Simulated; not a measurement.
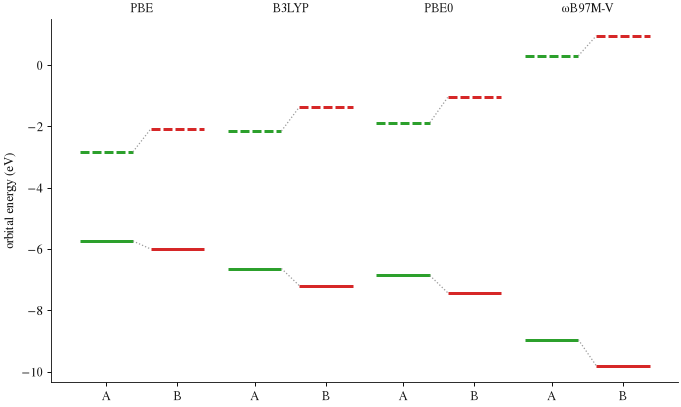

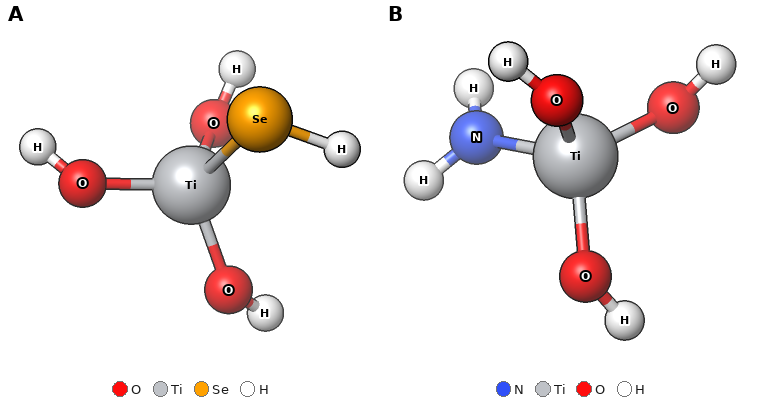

One change: A, TiH₄SeO₃ (SMILES [OH][Ti]([OH])([OH])[SeH]), becomes B, TiNH₅O₃ (SMILES [NH2][Ti]([OH])([OH])[OH]). SeH on Ti is replaced by NH₂. HOMO (solid) and LUMO (dashed) computed in def2-TZVPP at PBE0-D4/def2-TZVP geometries, both minima by their frequencies, gas phase. Empty levels above zero depend strongly on the basis.

Question: What does the change do to HOMO and LUMO?

Answer: PBE: the HOMO falls by 0.26 eV, the LUMO rises by 0.75 eV, and the separation goes from 2.91 to 3.92 eV. B3LYP: the HOMO falls by 0.56 eV, the LUMO rises by 0.78 eV, and the separation goes from 4.48 to 5.82 eV. PBE0: the HOMO falls by 0.56 eV, the LUMO rises by 0.82 eV, and the separation goes from 4.99 to 6.37 eV. ωB97M-V: the HOMO falls by 0.84 eV, the LUMO rises by 0.65 eV, and the separation goes from 9.26 to 10.75 eV.

Question: Do the functionals agree on the effect?

Answer: They agree on the direction for both levels; the HOMO shift lies between −0.84 and −0.26 eV and the LUMO shift between 0.65 and 0.82 eV, while the separations themselves differ by up to 6.8 eV between functionals.
